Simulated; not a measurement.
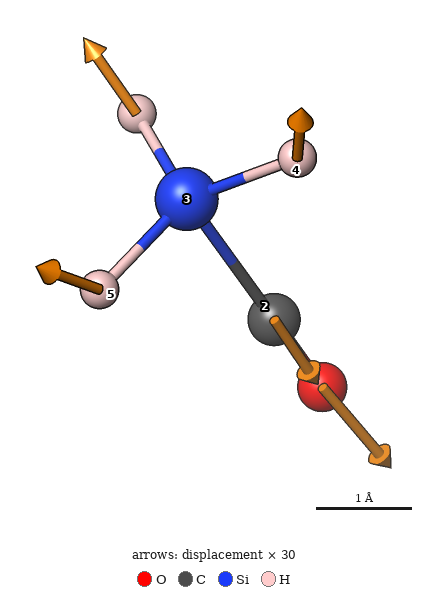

This is a relaxation of CH₃OSi (charge +1). The starting structure is drawn; orange arrows show the displacements, 30 times their true length. The two geometries are superimposed by the best rigid fit.

Style: ball-and-stick. Shown from a free direction.

The run was meant to prepare an end point of a later path (hydrogen shift) calculation, from a guessed geometry; whether the relaxed structure still is that end point isn't judged here.

Theory: RKS B3LYP/def2-SVP.

Input file:
```yaml
crystal:
  periodic: [false, false, false]
  atoms:
    - { symbol: O, position_ang: [1.00644, -1.87197, 0.97947] }
    - { symbol: C, position_ang: [0.52654, -0.99021, 0.51333] }
    - { symbol: Si, position_ang: [-0.32064, 0.59701, -0.31209] }
    - { symbol: H, position_ang: [-1.44413, -0.0812, -0.94976] }
    - { symbol: H, position_ang: [0.80393, 1.0041, -1.14797] }
    - { symbol: H, position_ang: [-0.57214, 1.34226, 0.91702] }
total_charge: 1
basis:
  gaussian: { orbitals: def2-SVP }
hamiltonian:
  xc: b3lyp
relax:
  f_tol: 0.02
  max_steps: 50
output:
  orbitals: {}
```

Run as
```bash
dft run input.yaml --threads 1 --pin off --max-ram 2048MiB --backend cpu --events-out ev --progress --plain --runs-dir out
```

What happened in the run?

After 3 geometry steps the energy has fallen by 0.027 eV. The largest force component goes from 1.1 to 0.019 eV/Å. The largest move after the best rigid fit is that of O1, 0.046 Å. By element the largest moves are O 0.046 Å, C 0.036 Å, H 0.034 Å, Si 0.002 Å. Among the contacts that change: C2–Si3 1.979 → 2.014 Å, Si3–H4 1.459 → 1.478 Å, O1–C2 1.107 → 1.116 Å.

Time and hardware: the B3LYP/def2-SVP relaxation behind this (6 atoms in its input) took 4.2 s on one thread of Intel Xeon 6975P-C (Granite Rapids), with a peak memory of 0.14 GiB. The host was shared with other jobs. The program was a development build.
